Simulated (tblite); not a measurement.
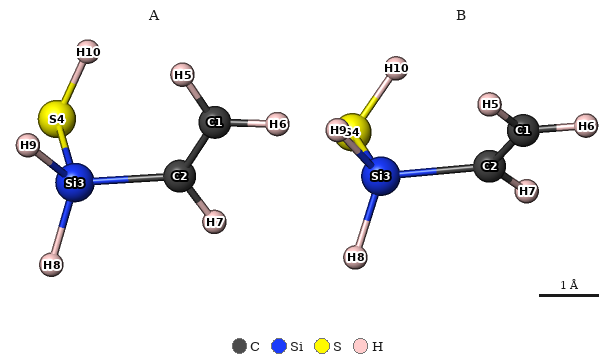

Two geometries of C₂H₆SSi, drawn at one scale. One is the start of a relaxation, the other its converged end. Style: ball-and-stick. Shown from a free direction.

Level of theory: GFN2-xTB geometry optimisation, gas phase (tblite). 

**Which geometry has the lower energy?**

Structure B is the relaxed one. Over 69 geometry steps the energy falls by 2.50 kcal/mol. The largest move after the best rigid fit is that of H5, 0.70 Å. Largest moves by element: H 0.70 Å, S 0.31 Å, C 0.22 Å, Si 0.12 Å. Near-neighbour distances that change, for instance: C2–Si3 1.830 → 1.879 Å, C1–C2 1.347 → 1.324 Å, Si3–H9 1.481 → 1.460 Å, C1–H5 1.097 → 1.078 Å. Among the angles between lasting bonds that change: S4–Si3–H8 109.2° → 103.1°, Si3–C2–H7 114.1° → 117.0°, C2–C1–H6 120.3° → 122.5°. Groups turn about C2–Si3 by about 30°.

Time and hardware: the GFN2-xTB geometry optimisation behind this (10 atoms in its input) needed 0.44 s (wall time) on one thread of Intel Xeon Platinum 8259CL, with a peak memory of 0.18 GiB. The host was shared with other jobs.
